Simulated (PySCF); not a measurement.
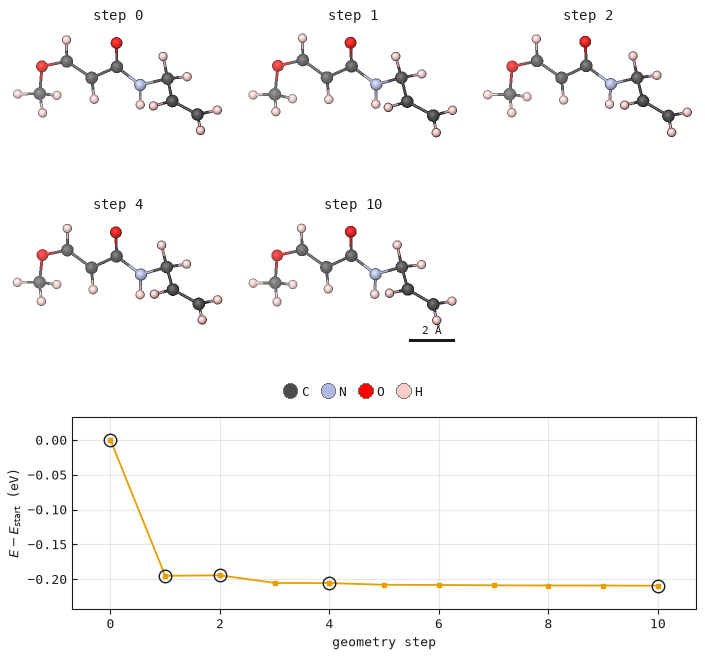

Frames of a relaxation of C$_{7}$H$_{11}$NO$_{2}$, marked on the history of the run. Style: ball-and-stick. Shown at a tilt.

The start comes from GFN2-xTB. Its atoms were then displaced at random by about 0.01 Å.

Method: PBE0-D3(BJ)/def2-SVP geometry optimisation, gas phase in PySCF 2.14.0, density-fitted response routines. 

> Describe the path.

The largest move after the best rigid fit is that of an H atom, 0.17 Å. By element the largest moves are H 0.17 Å, C 0.06 Å, N 0.05 Å, O 0.04 Å. Among the contacts that change: C–N 1.490 → 1.441 Å, C–N 1.324 → 1.367 Å, C–C 1.294 → 1.333 Å, C–O 1.423 → 1.405 Å. Among the angles between lasting bonds that change: C–N–H 114.2° → 118.4°, C–N–H 122.5° → 119.1°, C–C–H 116.9° → 119.7°. The energy falls by 0.209 eV in 10 geometry steps. Cost: 3.2 min on 1 thread of Intel(R) Xeon(R) Platinum 8488C (shared host). From step 0 to 1: an H atom moves most (0.18 Å), energy −0.195 eV. From step 1 to 2: an H atom moves most (0.15 Å), energy +0.001 eV. From step 2 to 4: an H atom moves most (0.09 Å), energy −0.011 eV. From step 4 to 10: an H atom moves most (0.08 Å), energy −0.004 eV.
